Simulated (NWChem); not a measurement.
Energy and gradient calculation, with input and output: C₂H₄OS

C₂H₄OS, SMILES CC(=O)S, computed with B3LYP/6-31G*, RKS (NWChem 7.3.0).

The geometry comes from this level: PBE0-D4/def2-TZVP.

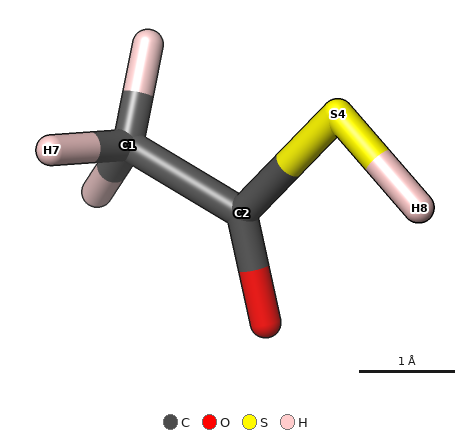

*The input geometry (stick view, seen at a tilt; atoms are numbered from 1 in the order of the input).*

Bond lengths as drawn: C–C 1.50 Å, C–H 1.09 Å, C–O 1.20 Å, C–S 1.79 Å and H–S 1.34 Å.

Input:
```python
from ase import Atoms
from ase.calculators.nwchem import NWChem

molecule = Atoms(['C', 'C', 'O', 'S', 'H', 'H', 'H', 'H'], positions=[
    [0.009370, 1.055190, -0.001860],
    [0.278630, -0.411990, -0.177640],
    [1.155120, -0.860900, -0.857880],
    [-0.880520, -1.440710, 0.717560],
    [0.927940, 1.610960, -0.185020],
    [-0.384160, 1.280630, 0.989940],
    [-0.737970, 1.359090, -0.739990],
    [-0.368420, -2.592290, 0.254890],
])

calc = NWChem(
    label='run',
    theory='dft',
    memory='2200 mb',
    basis='6-31G*',
    basispar='spherical bse',
    dft={'xc': 'b3lyp', 'mult': '1', 'grid': 'xfine', 'convergence': 'energy 1e-08', 'iterations': '100', 'mulliken': None},
)
molecule.calc = calc

forces = molecule.get_forces()
print(f"energy = {molecule.get_potential_energy():.6f} eV")
print("forces (eV/A):")
for s, f in zip(molecule.symbols, forces):
    print(f"{s:2s} {f[0]:10.5f} {f[1]:10.5f} {f[2]:10.5f}")
print("dipole (e A):", molecule.get_dipole_moment().round(4))
```

File run.nwi:
```
title "run"

permanent_dir run

scratch_dir run

start run

geometry units angstrom nocenter noautosym noautoz
  C  9.3699999999999999e-03 1.0551900000000001e+00 -1.8600000000000001e-03
  C  2.7862999999999999e-01 -4.1199000000000002e-01 -1.7763999999999999e-01
  O  1.1551199999999999e+00 -8.6090000000000000e-01 -8.5787999999999998e-01
  S  -8.8051999999999997e-01 -1.4407099999999999e+00 7.1755999999999998e-01
  H  9.2793999999999999e-01 1.6109599999999999e+00 -1.8501999999999999e-01
  H  -3.8416000000000000e-01 1.2806299999999999e+00 9.8994000000000004e-01
  H  -7.3797000000000001e-01 1.3590899999999999e+00 -7.3999000000000004e-01
  H  -3.6842000000000003e-01 -2.5922900000000002e+00 2.5489000000000001e-01
end

memory 2200 mb

basis spherical bse noprint
   * library 6-31G*
end

dft
  xc b3lyp
  mult 1
  grid xfine
  convergence energy 1e-08
  iterations 100
  mulliken
end

task dft gradient
```

Hardware: 1 thread of Intel Xeon (Granite Rapids), 32 GiB of memory available, shared host.

Run as:
```bash
export ASE_NWCHEM_COMMAND="nwchem PREFIX.nwi > PREFIX.nwo"
python run.py
```

What the program printed:
```
energy = -15021.455266 eV
forces (eV/A):
C    -0.07605    0.24312    0.01599
C    -0.20533    0.35389    0.22621
O     0.71451   -0.38294   -0.56503
S    -0.44619   -0.29398    0.34227
H     0.08670    0.07672   -0.01260
H    -0.02731    0.07904    0.09847
H    -0.07652    0.08598   -0.07143
H     0.03024   -0.16183   -0.03384
dipole (e A): [-0.1943  0.2207  0.1159]
```

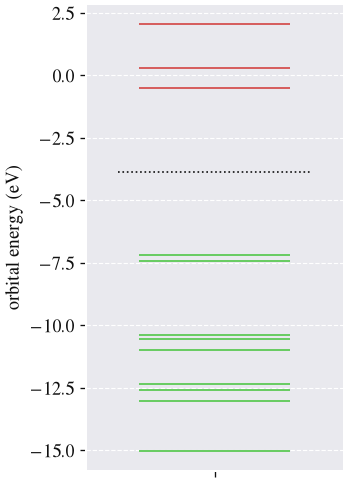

*Orbital energies near the frontier; the dotted line parts filled from empty levels, and levels within 0.02 eV of each other stand side by side.*

Highest filled −7.19 eV, lowest empty −0.52 eV, 6.67 eV apart.

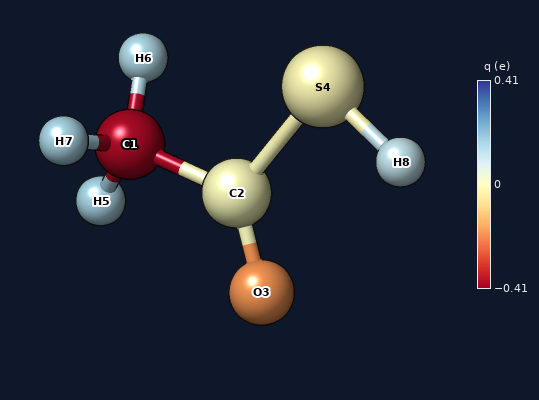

*Löwdin charges, as the colour of each atom (ball-and-stick view, seen at a tilt; atoms are numbered from 1 in the order of the input).*

By element: C −0.39 to 0.00, O −0.19, S −0.01 and H +0.12 to +0.16 e.

Key numbers:

```json
{"quantity": "outcome", "value": "converged"}
{"quantity": "total energy", "value": "−552.028304 hartree"}
{"quantity": "basis functions", "value": "68"}
{"quantity": "largest force", "value": "0.988 eV/Å"}
{"quantity": "HOMO", "value": "−7.19 eV"}
{"quantity": "LUMO", "value": "−0.52 eV"}
{"quantity": "dipole moment", "value": "1.52 D"}
{"quantity": "wall time", "value": "24 s"}
{"quantity": "peak memory", "value": "0.14 GiB"}
```
